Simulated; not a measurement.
**Run report: AcSi₂, single-point calculation**

AcSi₂ (slab, 12 atoms in the cell), computed with DFT PBE, scalar-relativistic, plane waves, PAW, no spin polarisation.

It belongs to a series of runs on one base structure; here: (1 0 1) slab cut from the bulk. Figures and captions count atoms from 1; the log counts them from 0 in places.

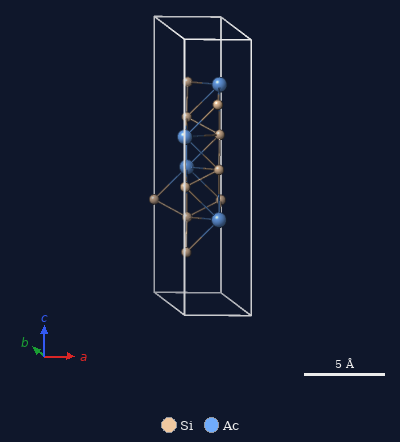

Fig. 1: The input geometry (ball-and-stick view of the cell of the calculation, with the vacuum cut short, seen slightly off an axis).

### Input
```yaml
crystal:
  lattice:
    - [4.2185570283, 0.0, 0.0]
    - [-2.1092785142, 5.8828650484, 0.0]
    - [0.0, 0.0, 25.9767411202]
  atoms:
    - { symbol: Si, position: [0.2821388324, 0.5642776648, 0.2887198192] }
    - { symbol: Si, position: [0.4106941619, 0.8213883238, 0.3622085777] }
    - { symbol: Ac, position: [0.6928329943, 0.3856659885, 0.3805807674] }
    - { symbol: Si, position: [0.9749718266, 0.9499436533, 0.398952957] }
    - { symbol: Si, position: [0.1035271561, 0.2070543123, 0.4724417155] }
    - { symbol: Ac, position: [0.3856659885, 0.771331977, 0.4908139052] }
    - { symbol: Si, position: [0.6678048209, 0.3356096418, 0.5091860948] }
    - { symbol: Si, position: [0.7963601504, 0.5927203008, 0.5826748534] }
    - { symbol: Ac, position: [0.0784989828, 0.1569979655, 0.601047043] }
    - { symbol: Si, position: [0.3606378151, 0.7212756303, 0.6194192326] }
    - { symbol: Si, position: [0.4891931446, 0.9783862893, 0.6929079912] }
    - { symbol: Ac, position: [0.771331977, 0.5426639541, 0.7112801808] }
basis:
  ecutwfc: 600
  ecutrho_ratio: 5
kpoints:
  mp_grid: { grid: [9, 6, 1] }
hamiltonian:
  xc: pbe
scf:
  occupations: { method: gaussian, width: 0.1 }
output:
  forces: true
  eigenvalues: true
efield:
  axis: 3
  dipole_correction: true
  ramp_width: 0.04
```

Run on 2 threads of Arm Neoverse V1, 24 GiB of memory available, shared host.

Launch command:
```bash
dft run input.yaml --threads 2 --pin off --max-ram 5632MiB --backend cpu --events-out ev --progress --plain --runs-dir out
```

### Log
```
Warning: crystal.symmetry: narrowed to the stabiliser of the k-point mesh — unitary ops 2 → 1; excluded 1 operation that carries a point of the 9×6×1 mesh (shift [0, 0, 0]) off the mesh (the run samples exactly the mesh kpoints.mp_grid names, as under crystal.symmetry.detect: false, and its converged state has the mesh's symmetry, not the crystal's; ε∞, the Born charges and the force constants of a linear response (`dielectric:` by the response, `phonons.method: dfpt`) are averaged over those of the crystal's operations that the state keeps within a tolerance, where `mesh_tensors`, `unaveraged_element` or `gamma_mean_max_change_ev_ang2` stands beside them; a row that `dielectric.field_direction` solves alone is averaged likewise, with nothing beside; a Γ-centred mesh of equal divisions is mapped onto itself by every operation and keeps the whole group, as does a half-shifted one under kpoints.further_shifts: images)
Engine: dft, aarch64-unknown-linux-gnu
Pseudopotentials: kind: paw
Pseudopotential: Si, paw, valence charge 4, recommended cutoff 420 eV (normal), Si.paw
Pseudopotential: Ac, paw, valence charge 21, recommended cutoff 590 eV (normal), Ac.paw
Functional definition: PBE
  parameter kappa = 0.804
  parameter beta = 0.06672455060314922
  exchange = pbe_x(kappa = kappa, mu = beta*pi^2/3)
  correlation = pbe_c(beta = beta)
Crystal: 12 atoms, lattice volume = 644.670 Å³
Basis set: ecut = 600 eV, 21557 PW (Γ), exchange–correlation on 80×120×480 points (8 copies of the dense FFT grid, shifted against one another)
Bands: 70, of which v1, the nominal top of the filled ones, is band 58 counted from 1 (57 counted from 0)
Symmetry: 1 space group operations
k-points: 28 of 54 (time reversal used)
Non-local potential: Si, projectors of the file, l = 0: 2, l = 1: 2, l = 2: 2
Non-local potential: Ac, projectors of the file, l = 0: 3, l = 1: 3, l = 2: 3, l = 3: 3
PAW form: soft (Blöchl's): semilocal exchange-correlation on the pseudo side does not see the compensation charge
PAW one-centre angular grid: Si, 110 points (default); XC on 64 Gauss nodes
PAW one-centre angular grid: Ac, 590 points (default); XC on 64 Gauss nodes
Initial density: superposition of atomic densities (neutral atoms: chi_scale 0, normalization atom)
Initial wavefunctions: pseudopotential atomic-orbital guess
Functional: x = pbe(κ = 0.804, μ = 0.2195149727645171), c = pbe(β = 0.06672455060314922)
SCF iter   1: F=—  HF=-69230.368501 eV  |F-HF|=—  |Δ(HF+E_count)|=         —  Δρ=1.89e-2  dr2=2.69e1  ethr=3.10e-3  p=0.000 e·Å  D=2.57e-7 V/Å  ΔV_dip=-0.00 eV  dr2_dipole=1.10e-1  V_vac-E_F(+/−)=6.40/6.40 eV  ⟨swp⟩=9.7  Hψ=9144  notcnv=0
efield: sawtooth ramp at fractional position 0.9800 (placed from the atoms, in the widest stretch of the axis that holds none; the zero of the levels goes with the place), width 0.0400; the density the first Hamiltonian is built on has a dipole p = 0.000 e·Å; the dipole correction subtracts the counter field D = 2.57e-7 V/Å, which shifts the + side's vacuum level by -0.00 eV against the − side's; the planar-averaged density in the ramp window peaks in size at 9.1e-7 e/Å³
preconditioner: auto → LDOS  [metal: Δε(μ)=0.037 eV  Ē_g=9.597 eV  σ=0.100 eV  W_gap=0.20  n_scr=90 (ndim 8)  ℏωp=12.1 eV  f_vac=0.450  D(μ)=6.04/eV (n_scr^D=24)  β→1.0]
SCF iter   2: F=—  HF=-69231.490324 eV  |F-HF|=—  |Δ(HF+E_count)|=    1.12e0  Δρ=2.22e-2  dr2=1.20e2  ethr=3.10e-3  p=0.679 e·Å  D=1.91e-1 V/Å  ΔV_dip=-4.95 eV  dr2_dipole=7.28e1  V_vac-E_F(+/−)=-0.25/4.70 eV  ⟨swp⟩=12.2  Hψ=9919  notcnv=0  defer=141  recentre
SCF iter   3: F=—  HF=-69228.174116 eV  |F-HF|=—  |Δ(HF+E_count)|=    3.32e0  Δρ=9.59e-3  dr2=8.41e0  ethr=3.10e-3  p=0.064 e·Å  D=1.81e-2 V/Å  ΔV_dip=-0.47 eV  dr2_dipole=1.01e0  V_vac-E_F(+/−)=5.08/5.54 eV  ⟨swp⟩=8.7  Hψ=7425  notcnv=0  defer=123
SCF iter   4: F=—  HF=-69227.245591 eV  |F-HF|=—  |Δ(HF+E_count)|=   9.29e-1  Δρ=2.72e-3  dr2=1.30e0  ethr=3.10e-3  p=0.128 e·Å  D=3.59e-2 V/Å  ΔV_dip=-0.93 eV  dr2_dipole=1.09e0  V_vac-E_F(+/−)=3.86/4.80 eV  ⟨swp⟩=5.6  Hψ=3209  notcnv=0  defer=129
SCF iter   5: F=—  HF=-69227.162190 eV  |F-HF|=—  |Δ(HF+E_count)|=   8.34e-2  Δρ=1.38e-3  dr2=3.99e-1  ethr=1.12e-3  p=0.195 e·Å  D=5.48e-2 V/Å  ΔV_dip=-1.42 eV  dr2_dipole=3.77e-1  V_vac-E_F(+/−)=3.34/4.76 eV  ⟨swp⟩=4.0  Hψ=2434  notcnv=0  defer=128
SCF iter   6: F=—  HF=-69227.133419 eV  |F-HF|=—  |Δ(HF+E_count)|=   2.88e-2  Δρ=5.97e-4  dr2=2.11e-2  ethr=3.44e-4  p=0.289 e·Å  D=8.12e-2 V/Å  ΔV_dip=-2.11 eV  dr2_dipole=2.30e-3  V_vac-E_F(+/−)=2.66/4.77 eV  ⟨swp⟩=3.4  Hψ=2461  notcnv=0  defer=126
SCF iter   7: F=—  HF=-69227.135780 eV  |F-HF|=—  |Δ(HF+E_count)|=   2.36e-3  Δρ=6.78e-4  dr2=6.89e-2  ethr=1.82e-5  p=0.336 e·Å  D=9.44e-2 V/Å  ΔV_dip=-2.45 eV  dr2_dipole=5.66e-2  V_vac-E_F(+/−)=2.30/4.75 eV  ⟨swp⟩=3.9  Hψ=3433  notcnv=0  defer=117
SCF iter   8: F=—  HF=-69227.132923 eV  |F-HF|=—  |Δ(HF+E_count)|=   2.86e-3  Δρ=2.47e-4  dr2=3.28e-3  ethr=1.82e-5  p=0.329 e·Å  D=9.23e-2 V/Å  ΔV_dip=-2.40 eV  dr2_dipole=9.54e-5  V_vac-E_F(+/−)=2.34/4.74 eV  ⟨swp⟩=2.1  Hψ=2813  notcnv=0  defer=112
SCF iter   9: F=—  HF=-69227.132823 eV  |F-HF|=—  |Δ(HF+E_count)|=   1.01e-4  Δρ=5.88e-5  dr2=5.06e-4  ethr=2.83e-6  p=0.325 e·Å  D=9.11e-2 V/Å  ΔV_dip=-2.37 eV  dr2_dipole=2.67e-4  V_vac-E_F(+/−)=2.38/4.74 eV  ⟨swp⟩=2.0  Hψ=2042  notcnv=0  defer=112
SCF iter  10: F=—  HF=-69227.132892 eV  |F-HF|=—  |Δ(HF+E_count)|=   6.88e-5  Δρ=2.26e-5  dr2=5.20e-6  ethr=4.36e-7  p=0.323 e·Å  D=9.07e-2 V/Å  ΔV_dip=-2.36 eV  dr2_dipole=3.16e-7  V_vac-E_F(+/−)=2.39/4.75 eV  ⟨swp⟩=2.3  Hψ=2120  notcnv=0  defer=112
SCF iter  11: F=—  HF=-69227.133327 eV  |F-HF|=—  |Δ(HF+E_count)|=   4.35e-4  Δρ=1.33e-5  dr2=3.09e-6  ethr=4.48e-9  p=0.323 e·Å  D=9.07e-2 V/Å  ΔV_dip=-2.36 eV  dr2_dipole=1.34e-6  V_vac-E_F(+/−)=2.39/4.75 eV  ⟨swp⟩=3.8  Hψ=4324  notcnv=0  defer=112
SCF iter  12: F=—  HF=-69227.133327 eV  |F-HF|=—  |Δ(HF+E_count)|=   1.25e-7  Δρ=3.74e-6  dr2=1.03e-6  ethr=2.66e-9  p=0.323 e·Å  D=9.07e-2 V/Å  ΔV_dip=-2.36 eV  dr2_dipole=7.71e-7  V_vac-E_F(+/−)=2.39/4.75 eV  ⟨swp⟩=2.0  Hψ=3123  notcnv=0  defer=112
SCF iter  13: F=—  HF=-69227.133327 eV  |F-HF|=—  |Δ(HF+E_count)|=   3.70e-8  Δρ=1.19e-6  dr2=1.08e-7  ethr=8.88e-10  p=0.323 e·Å  D=9.07e-2 V/Å  ΔV_dip=-2.36 eV  dr2_dipole=7.80e-8  V_vac-E_F(+/−)=2.39/4.75 eV  ⟨swp⟩=1.6  Hψ=1906  notcnv=0  defer=112
SCF iter  14: F=-69227.133327 eV  HF=-69227.133327 eV  |F-HF|=1.57e-9  |Δ(HF+E_count)|=   1.33e-8  Δρ=5.46e-7  dr2=3.68e-9  ethr=8.62e-11  p=0.323 e·Å  D=9.07e-2 V/Å  ΔV_dip=-2.36 eV  dr2_dipole=5.53e-10  V_vac-E_F(+/−)=2.39/4.75 eV  ⟨swp⟩=27.9  Hψ=12745  notcnv=0
SCF 1 converged in 14 iterations: F = -69227.133327 eV  dr2 = 3.68e-9
  greatest PAW one-centre occupation: 0.994 electrons in one spin orbital (limit 2), on the Ac atom at site 11 (counted from 0), in its partial waves of l = 2
```

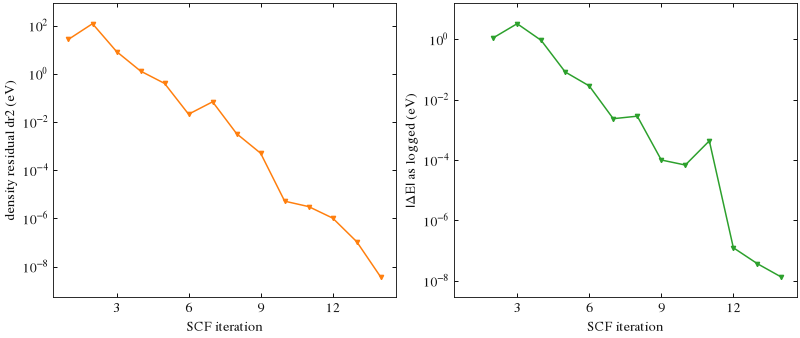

Fig. 2: Convergence of the self-consistent field: density residual dr2 and size of the energy change against the SCF iteration. The residual falls unevenly and jumps up by a factor of two or more 2 times on the way down.

```
SCF converged after 14 iterations
Free energy (F): -69227.133327 eV
Harris-Foulkes:  -69227.133327 eV  (|F-HF|=1.57e-9)
Internal energy: -69227.091427 eV  (E = F + TS)
E sigma→0 (E₀):  -69227.112377 eV
Entropy (-TS):   -0.041900 eV (-3.492 meV/atom)
Fermi energy:    3.336360 eV
Dipole field:    D = 0.090723 V/Å  (p = 0.323215 e·Å, saw-weighted, corrected)
Work function:   Φ+ = 2.3889 eV   Φ− = 4.7457 eV
Levels:          The Fermi level and band energies are counted from a zero that moves with the ramp; work functions are not
--- Per-component energies (eV) ---
  E_band       = -3413.499430
  E_kinetic    = 1896.098019
  E_local      = -80361.794693  (includes V_loc(G=0)·N_el)
  E_nonlocal   = 2726.924131
  E_hartree    = 37678.787175
  E_xc         = -2909.220189
  E_vxc        = -1258.661270  (∫ρ·V_xc dr)
  E_paw        = -50703.615344  (= ΣΔE_a)
  E_vpaw       = -1765.274558  (= ΣTr[D̂ρ^β])
  E_aug_tail   = 0.002678  (compensation charges beyond the density's cutoff)
  E_efield     = 0.014661  (sawtooth field / dipole correction)
  E_vefield    = -8.370371  (∫n·V_field dr)
  E_ewald      = 22445.712135
  E_smearing   = -0.041900  (= −TS)
  E_closure    = -0.000000  (closes the sum)
  Σ components = -69227.133327   (vs F -69227.133327, Δ=0.00e0)
--- Forces (eV/Å), atoms counted from 1 ---
  atom   1  Si    -0.00120150     0.70140298     1.15760323
  atom   2  Si    -0.00207856    -0.46620516    -0.88625406
  atom   3  Ac     0.00036499    -0.32662216    -0.11025511
  atom   4  Si    -0.00048868     0.23135823    -0.01662096
  atom   5  Si    -0.00015446    -0.00534958    -0.04825684
  atom   6  Ac     0.00250896    -0.03629757     0.37697230
  atom   7  Si    -0.00071067     0.00727905    -0.14587174
  atom   8  Si     0.00168154    -0.09168352     0.03030112
  atom   9  Ac    -0.00312158    -0.13751619     0.17110592
  atom  10  Si     0.00041185     0.07401747     0.68864210
  atom  11  Si     0.00171006    -0.43551872    -0.20943315
  atom  12  Ac     0.00107820     0.48514037    -1.00796372
  max |Σ_I F_I| component: 3.09e-5 eV/Å
--- Band table (eV; the first three rows and the last of 28) ---
  k-point 0: bands = ["-71.9997", "-71.9932", "-71.9876", "-71.9556", "-71.9529", "-70.9554", "-70.9484", "-70.9429", "-70.9309", "-70.9300", "-70.8300", "-70.8276", "-70.8271", "-70.8243", "-70.8214", "-70.8204", "-70.8190", "-70.8181", "-70.8134", "-70.8105", "-32.6829", "-31.7263", "-31.6350", "-31.6095", "-12.5884", "-12.3429", "-12.1448", "-11.8062", "-11.7669", "-11.7070", "-11.6033", "-11.5653", "-11.3075", "-11.2896", "-11.2514", "-11.1928", "-7.5133", "-6.7430", "-6.2004", "-4.2312", "-3.8450", "-2.8504", "-1.4239", "-0.4746", "0.0920", "0.1217", "0.3595", "0.4906", "0.4993", "0.7064", "1.1773", "1.3958", "2.0618", "2.2642", "2.4833", "2.8768", "3.0698", "3.1667", "3.3059", "3.6912", "3.9120", "4.0652", "4.0924", "4.5454", "4.6921", "4.8947", "5.2174", "5.4415", "5.6156", "5.8462"]
  k-point 1: bands = ["-71.9997", "-71.9932", "-71.9876", "-71.9556", "-71.9529", "-70.9554", "-70.9484", "-70.9429", "-70.9309", "-70.9300", "-70.8300", "-70.8276", "-70.8271", "-70.8243", "-70.8214", "-70.8204", "-70.8190", "-70.8181", "-70.8134", "-70.8105", "-32.6828", "-31.7261", "-31.6345", "-31.6100", "-12.5941", "-12.3531", "-12.1454", "-11.8829", "-11.8313", "-11.6872", "-11.5793", "-11.5463", "-11.3158", "-11.2803", "-11.2516", "-11.1868", "-7.3340", "-6.6166", "-6.1188", "-4.3052", "-3.8622", "-2.8117", "-1.4168", "-0.3840", "-0.3406", "0.1370", "0.1495", "0.4945", "0.5422", "0.9174", "1.1610", "1.4330", "2.0024", "2.2813", "2.6698", "2.7765", "2.9729", "3.1256", "3.1685", "3.7395", "3.8699", "3.9063", "4.0453", "4.5979", "4.6087", "4.7808", "5.1985", "5.4619", "5.6087", "5.7964"]
  k-point 2: bands = ["-71.9997", "-71.9932", "-71.9876", "-71.9556", "-71.9529", "-70.9554", "-70.9484", "-70.9429", "-70.9309", "-70.9300", "-70.8300", "-70.8276", "-70.8271", "-70.8243", "-70.8214", "-70.8204", "-70.8190", "-70.8181", "-70.8134", "-70.8105", "-32.6828", "-31.7258", "-31.6336", "-31.6110", "-12.6066", "-12.3726", "-12.1467", "-12.0028", "-11.8853", "-11.7314", "-11.5596", "-11.4956", "-11.3301", "-11.2632", "-11.2525", "-11.1765", "-6.8963", "-6.3764", "-5.9673", "-4.5149", "-3.8395", "-2.7504", "-1.4146", "-0.9900", "-0.1562", "-0.0549", "0.2430", "0.2667", "0.6320", "0.7627", "1.2845", "1.5496", "1.7078", "2.1221", "2.6694", "2.7709", "3.0822", "3.1117", "3.3242", "3.7044", "3.7927", "3.9308", "4.2524", "4.4041", "4.5663", "4.6768", "5.0737", "5.2110", "5.3938", "5.4233"]
  k-point 27: bands = ["-71.9997", "-71.9932", "-71.9876", "-71.9556", "-71.9529", "-70.9554", "-70.9484", "-70.9429", "-70.9308", "-70.9300", "-70.8300", "-70.8276", "-70.8271", "-70.8243", "-70.8214", "-70.8204", "-70.8190", "-70.8181", "-70.8133", "-70.8105", "-32.6685", "-31.7100", "-31.6161", "-31.5978", "-12.5968", "-12.5175", "-12.2923", "-11.9119", "-11.8647", "-11.7566", "-11.6962", "-11.5774", "-11.5277", "-11.4632", "-11.3983", "-11.3651", "-5.9200", "-5.7837", "-5.3951", "-5.1225", "-4.2050", "-3.8025", "-2.9762", "-2.6324", "-0.7508", "-0.5257", "0.4542", "0.7385", "1.0289", "1.1640", "1.3626", "1.4766", "1.5941", "1.8934", "2.0822", "2.2881", "2.5145", "3.0936", "3.4186", "3.6634", "4.1659", "4.4203", "4.6752", "5.0309", "5.3413", "5.5526", "5.7694", "6.1009", "6.2828", "6.3947"]
```

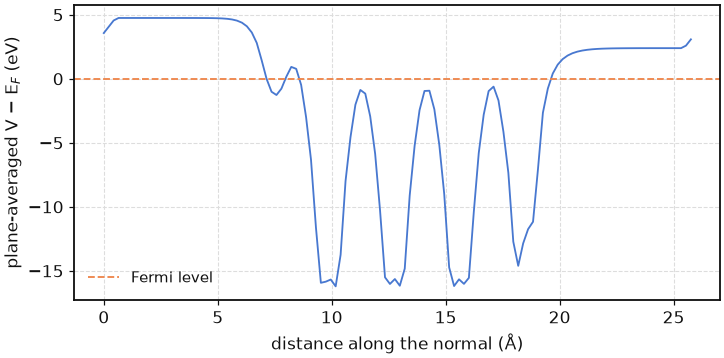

Fig. 3: Plane average of the electrostatic potential energy of an electron across the cell, from the Fermi level. The vacuum level lies 2.39 eV above the Fermi level on the upper side and 4.75 eV on the lower.

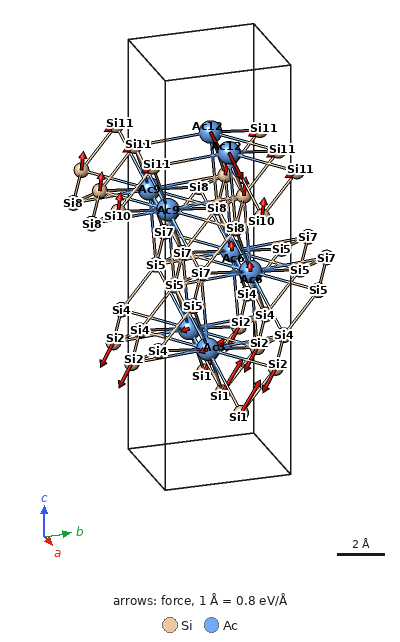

Fig. 4: Forces on the atoms as red arrows (ball-and-stick view of the 2 × 1 repeat of the cell, with the vacuum cut short, seen slightly off an axis; bonded neighbours outside the cell are drawn too; atoms are numbered from 1 in the order of the input); the smallest are left out. The largest act on Si1 (1.35 eV/Å); Ac12 (1.12 eV/Å); Si2 (1.00 eV/Å); Si10 (0.69 eV/Å), among others. The geometry is not a stationary point of this energy.

### Key numbers

| quantity | value |
| --- | --- |
| outcome | converged |
| electrons treated | 116 |
| free energy | −69227.1333 eV |
| work function, top face | 2.39 eV |
| work function, bottom face | 4.75 eV |
| Fermi energy | 3.336 eV |
| gap on the k-point mesh | none (metallic) |
| work function (upper face) | 2.39 eV |
| largest force (length of the vector) | 1.354 eV/Å |
| wall time | 3.8 min (CPU time 7.5 min) |
| peak memory | 2.9 GiB |

Notes on the run: the k-point mesh lowers the symmetry that the run can use. Spin–orbit coupling is left out, which matters for Ac.
